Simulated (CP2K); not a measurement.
# One shape, several levels: AlNH3 (SMILES [NH2][AlH])

We compute a comparison of 3 runs (UB3LYP/6-31G*, PM3, GFN1-xTB) of AlNH3. 

Program for the calculation: CP2K 2026.2.

2 further runs of the same task are left out: 2 set aside as unsound or not needed. Runs told in other sessions of the task aren't counted.

## (1) The system as given

AlNH3: 5 atoms, total charge 0, spin state doublet. SMILES: `[NH2][AlH]`. The Al2–H5 distance was set to 2.887 Å, away from the relaxed value. At this shape a bond of the SMILES string is far longer than usual.

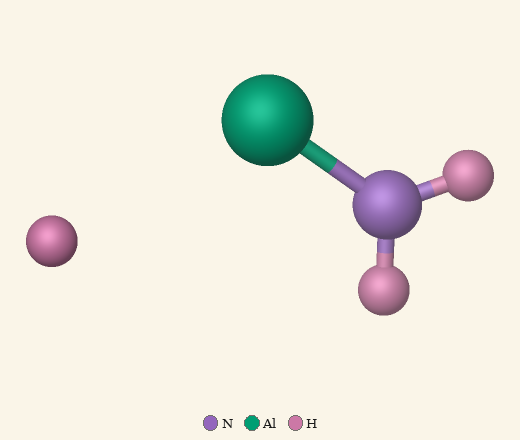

The structure, seen from a chosen angle (nitrogen purple, aluminium teal, hydrogen pink).

## (2) A single-point energy at UB3LYP/6-31G(d) (spherical functions) (run 1)

File molecule.xyz:

```xyz
5

N      0.399227    -1.626775     0.844043
Al     1.352427    -0.132075     0.789743
H      0.664327    -2.471275     1.324443
H     -0.494473    -1.748775     0.391543
H      0.191800     2.041400    -0.715400
```

File gas.inp:

```
&GLOBAL
  PROJECT gas
  RUN_TYPE ENERGY
  PRINT_LEVEL MEDIUM
&END GLOBAL

&FORCE_EVAL
  METHOD QS
  &DFT
    BASIS_SET_FILE_NAME ./6_31gs.basis
    POTENTIAL_FILE_NAME POTENTIAL
    MULTIPLICITY 2
    SPIN_POLARIZED T
    &QS
      METHOD GAPW
      EPS_DEFAULT 1.0E-10
    &END QS
    ! plane-wave cutoff in Ry
    &MGRID
      CUTOFF 280
      REL_CUTOFF 50
      NGRIDS 4
    &END MGRID
    &POISSON
      PERIODIC NONE
      POISSON_SOLVER MULTIPOLE
    &END POISSON
    ! SCF settings
    &SCF
      SCF_GUESS ATOMIC
      EPS_SCF 1.0E-06
      MAX_SCF 60
      ADDED_MOS 3
      &DIAGONALIZATION
        ALGORITHM STANDARD
      &END DIAGONALIZATION
      &MIXING
        METHOD DIRECT_P_MIXING
        ALPHA 0.4
      &END MIXING
    &END SCF
    &XC
      &XC_FUNCTIONAL
        &HYB_GGA_XC_B3LYP
        &END HYB_GGA_XC_B3LYP
      &END XC_FUNCTIONAL
      ! exact exchange
      &HF
        FRACTION 0.2
        &SCREENING
          EPS_SCHWARZ 1.0E-10
        &END SCREENING
        &MEMORY
          MAX_MEMORY 1050
        &END MEMORY
      &END HF
    &END XC
    ! extra output
    &PRINT
      &MOMENTS
        PERIODIC F
        REFERENCE COM
        MAX_MOMENT 1
      &END MOMENTS
      &MO ON
        ENERGIES T
        OCCUPATION_NUMBERS T
        NDIGITS 6
        &EACH
          QS_SCF 0
        &END EACH
        ADD_LAST NUMERIC
      &END MO
      &LOWDIN ON
      &END LOWDIN
      &HIRSHFELD OFF
      &END HIRSHFELD
    &END PRINT
  &END DFT
  ! atoms, cell and kinds
  &SUBSYS
    ! box in angstrom
    &CELL
      ABC 8.8 11.5 9
      PERIODIC NONE
    &END CELL
    &TOPOLOGY
      COORD_FILE_NAME molecule.xyz
      COORD_FILE_FORMAT XYZ
      &CENTER_COORDINATES
      &END CENTER_COORDINATES
    &END TOPOLOGY
    &KIND N
      BASIS_SET 6-31Gs
      POTENTIAL ALL
      LEBEDEV_GRID 194
      RADIAL_GRID 100
    &END KIND
    &KIND Al
      BASIS_SET 6-31Gs
      POTENTIAL ALL
      LEBEDEV_GRID 194
      RADIAL_GRID 100
    &END KIND
    &KIND H
      BASIS_SET 6-31Gs
      POTENTIAL ALL
      LEBEDEV_GRID 194
      RADIAL_GRID 100
    &END KIND
  &END SUBSYS
&END FORCE_EVAL
```

Command:

```sh
OMP_NUM_THREADS=1 cp2k.psmp -i gas.inp > gas.out 2>&1
```

The program printed:

```text
CP2K| version string:                                       CP2K version 2026.2
[...]
 GLOBAL| Method name                                                        CP2K
[...]
 GLOBAL| Run type                                                         ENERGY
[...]
 DFT| Spin unrestricted (spin-polarized) Kohn-Sham calculation               UKS
 DFT| Multiplicity                                                             2
[...]
 DFT| Charge                                                                   0
[...]
 FUNCTIONAL| HYB_GGA_XC_B3LYP:
[...]
 QS| Method:                                                                GAPW
[...]
 QS| Density cutoff [a.u.]:                                                140.0
[...]
 QS| Relative density cutoff [a.u.]:                                        25.0
[...]
                             - Atoms:                                          5
[...]
                             - Spherical basis functions:                     38
[...]
 Number of electrons:                                                         12
[...]
     1 P_Mix/Diag. 0.40E+00    2.7     0.25733707      -298.9657767031 -2.99E+02
[...]
    19 DIIS/Diag.  0.90E-06    1.7     0.00000054      -298.8990708134 -6.71E-12
  *** SCF run converged in    19 steps ***
[...]
  Overlap energy of the core charge distribution:               0.00000045269442
  Self energy of the core charge distribution:               -157.97326486376033
  Core Hamiltonian energy:                                   -138.83553993458597
  Hartree energy:                                              46.36862755212705
  Exchange-correlation energy:                                 -6.75132527453125
  Hartree-Fock Exchange energy:                                -5.14911010351333
[...]
  Ideal and single determinant S**2 :                    0.750000       0.786982
[...]
                     Mulliken Population Analysis
 #  Atom  Element  Kind  Atomic population (alpha,beta) Net charge  Spin moment
       1     N        1         3.943453     3.935681    -0.879133     0.007772
       2     Al       2         6.440899     6.275464     0.283637     0.165435
       3     H        3         0.335820     0.340174     0.324006    -0.004354
       4     H        3         0.339348     0.332037     0.328615     0.007311
       5     H        3         0.940480     0.116644    -0.057124     0.823836
 # Total charge and spin       12.000000    11.000000    -0.000000     1.000000
[...]
  Dipole moment [Debye]
    X= -0.5993077E+00 Y= -0.2221395E+01 Z=  0.5644950E+00  Total=      2.3690550
 ENERGY| Total FORCE_EVAL ( QS ) energy [hartree]           -298.899070813394019
[...]
```

Wall time 35 s (1 thread of Arm Neoverse V2, shared host); peak memory 0.65 GiB.

## (3) A single-point energy at PM3 (run 2)

molecule.xyz is that of step 2.

File calc.inp:

```
&global
  project_name calc
  run_type ENERGY
  print_level MEDIUM
&end global

&force_eval
  method QUICKSTEP
  &dft
    charge 0
    multiplicity 2
    unrestricted_kohn_sham T
    &qs
      method PM3
      eps_default 1.0E-10
      &se
        &coulomb
          cutoff [angstrom] 50
          rc_range [angstrom] 0
        &end coulomb
        &exchange
          cutoff [angstrom] 50
          rc_range [angstrom] 0
        &end exchange
      &end se
    &end qs
    &poisson
      periodic NONE
      poisson_solver ANALYTIC
    &end poisson
    &scf
      scf_guess ATOMIC
      eps_scf 1.0E-06
      max_scf 80
      added_mos 8
      &diagonalization
        algorithm STANDARD
      &end diagonalization
      &mixing
        method DIRECT_P_MIXING
        alpha 0.4
      &end mixing
    &end scf
    &print
      &moments
        periodic F
        reference COM
        max_moment 1
      &end moments
      &mo ON
        energies T
        occupation_numbers T
        ndigits 6
        &each
          qs_scf 0
        &end each
        add_last NUMERIC
      &end mo
      &hirshfeld OFF
      &end hirshfeld
    &end print
  &end dft
  &subsys
    &cell
      abc [angstrom] 13.8 16.5 14
      periodic NONE
    &end cell
    &topology
      coord_file_name molecule.xyz
      coord_file_format XYZ
      &center_coordinates
      &end center_coordinates
    &end topology
  &end subsys
&end force_eval
```

Command:

```sh
OMP_NUM_THREADS=1 cp2k.psmp calc.inp > calc.out
```

The program printed:

```text
CP2K| version string:                                       CP2K version 2026.2
[...]
 GLOBAL| Method name                                                        CP2K
[...]
 GLOBAL| Run type                                                         ENERGY
[...]
 *** WARNING in qs_environment.F:2191 :: More ADDED_MOs requested for beta ***
 *** spin than available.                                                  ***
 *** WARNING in qs_environment.F:2210 :: More added MOs requested than     ***
 *** available. The full set of unoccupied MOs will be used. Use           ***
 *** 'ADDED_MOS -1' to always use all available MOs and to get rid of this ***
[...]
                             - Atoms:                                          5
[...]
                             - Spherical basis functions:                     11
[...]
 Number of electrons:                                                          6
[...]
     1 P_Mix/Diag. 0.40E+00    0.0     0.44525736        -7.1200854159 -7.12E+00
[...]
    40 DIIS/Diag.  0.82E-07    0.0     0.00000087        -9.4544328744 -9.52E-13
  *** SCF run converged in    40 steps ***
  Core-core repulsion energy [eV]:                            266.94990386610567
  Core Hamiltonian energy [eV]:                              -388.70747493853906
  Two-electron integral energy [eV]:                         -271.02126203911092
  Electronic energy [eV]:                                    -524.21810595809450
  Total energy [eV]:                                         -257.26820209198883
  Atomic reference energy [eV]:                               258.82372640391480
  Heat of formation [kcal/mol]:                                35.87124564092309
[...]
 SE_DIPOLE| Moment [Debye]          0.04458300       0.20120376      -0.05379287
 SE_DIPOLE| Derivative [a.u.]       0.00000000       0.00000000       0.00000000
 ENERGY| Total FORCE_EVAL ( QS ) energy [hartree]             -9.454432874423723
[...]
```

Run time: 0.26 s. Hardware: 1 thread of Arm Neoverse V2, shared host.

## (4) A single-point energy at GFN1-xTB (run 3)

File molecule.inp:

```
&FORCE_EVAL
  METHOD QS
  &DFT
    CHARGE 0
    MULTIPLICITY 2
    SPIN_POLARIZED T
    &QS
      METHOD XTB
      EPS_DEFAULT 1.0E-10
      &XTB
        GFN_TYPE 1
        CHECK_ATOMIC_CHARGES F
      &END XTB
    &END QS
    &POISSON
      PERIODIC NONE
      POISSON_SOLVER ANALYTIC
    &END POISSON
    &SCF
      SCF_GUESS ATOMIC
      EPS_SCF 1.0E-07
      MAX_SCF 40
      &OT ON
        MINIMIZER DIIS
        PRECONDITIONER FULL_ALL
      &END OT
      &OUTER_SCF
        EPS_SCF 1.0E-07
        MAX_SCF 8
      &END OUTER_SCF
    &END SCF
    &PRINT
      &MOMENTS
        PERIODIC F
        REFERENCE COM
        MAX_MOMENT 1
      &END MOMENTS
      &MO_CUBES
        NLUMO 1
        NHOMO -1
        WRITE_CUBE F
      &END MO_CUBES
      &HIRSHFELD OFF
      &END HIRSHFELD
    &END PRINT
  &END DFT
  &SUBSYS
    &CELL
      ABC [angstrom] 17.8 20.5 18
      PERIODIC NONE
    &END CELL
    &COORD
      N      0.399227    -1.626775     0.844043
      Al     1.352427    -0.132075     0.789743
      H      0.664327    -2.471275     1.324443
      H     -0.494473    -1.748775     0.391543
      H      0.191800     2.041400    -0.715400
    &END COORD
    &TOPOLOGY
      &CENTER_COORDINATES
      &END CENTER_COORDINATES
    &END TOPOLOGY
  &END SUBSYS
&END FORCE_EVAL

&GLOBAL
  PROJECT molecule
  RUN_TYPE ENERGY
  PRINT_LEVEL MEDIUM
&END GLOBAL
```

Command:

```sh
OMP_NUM_THREADS=1 cp2k.psmp -i molecule.inp -o molecule.out
```

The program printed:

```text
CP2K| version string:                                       CP2K version 2026.2
[...]
 GLOBAL| Method name                                                        CP2K
[...]
 GLOBAL| Run type                                                         ENERGY
[...]
                             - Atoms:                                          5
[...]
                             - Spherical basis functions:                     19
[...]
 Number of electrons:                                                          6
[...]
     1 OT DIIS     0.15E+00    0.0     0.06372263        -5.9474136378 -5.95E+00
[...]
    17 OT DIIS     0.15E+00    0.0     0.00000005        -6.0143042402 -3.29E-12
  *** SCF run converged in    17 steps ***
[...]
 TB_DIPOLE| Moment [Debye]          0.82717901      -1.06171336       0.88061651
 TB_DIPOLE| Derivative [a.u.]       0.00000000       0.00000000       0.00000000
[...]
 ENERGY| Total FORCE_EVAL ( QS ) energy [hartree]             -6.014304240178438
[...]
```

It took 0.46 s on 1 thread of Arm Neoverse V2, shared host.

## (5) The series

| run | level | scheme | iteration cap | energy (Eh) | dipole moment (D) | HOMO energy (eV) | LUMO energy (eV) | wall time |
| --- | --- | --- | --- | --- | --- | --- | --- | --- |
| 1 | UB3LYP/6-31G* (spherical functions) | GAPW | 60 | -298.899071 | 2.37 | -5.89 | -2.91 | 35 s |
| 2 | PM3 | – | 80 | -9.454433 | 0.21 | -9.42 | -0.53 | 0.26 s |
| 3 | GFN1-xTB | – | 40 | -6.014304 | 1.61 | -10.28 | – | 0.46 s |

## (6) Results

```
                                        quantity         value
                             run 3: total energy   -6.01430 Eh
run 3: dipole moment (from atomic charges alone)        1.61 D
       run 3: HOMO energy (highest over α and β)     -10.28 eV
                        run 3: dispersion energy  -2.79 kJ/mol
```

**Reading.** The dipole moment (its size) runs from 0.21 D (PM3) to 2.37 D (UB3LYP/6-31G*). The two ends differ in method and basis and Hamiltonian. Some of these are taken from atomic charges alone. Force-field and semi-empirical energies have zeros of their own, so their totals don't compare. All runs together took 36 s, the longest 35 s.
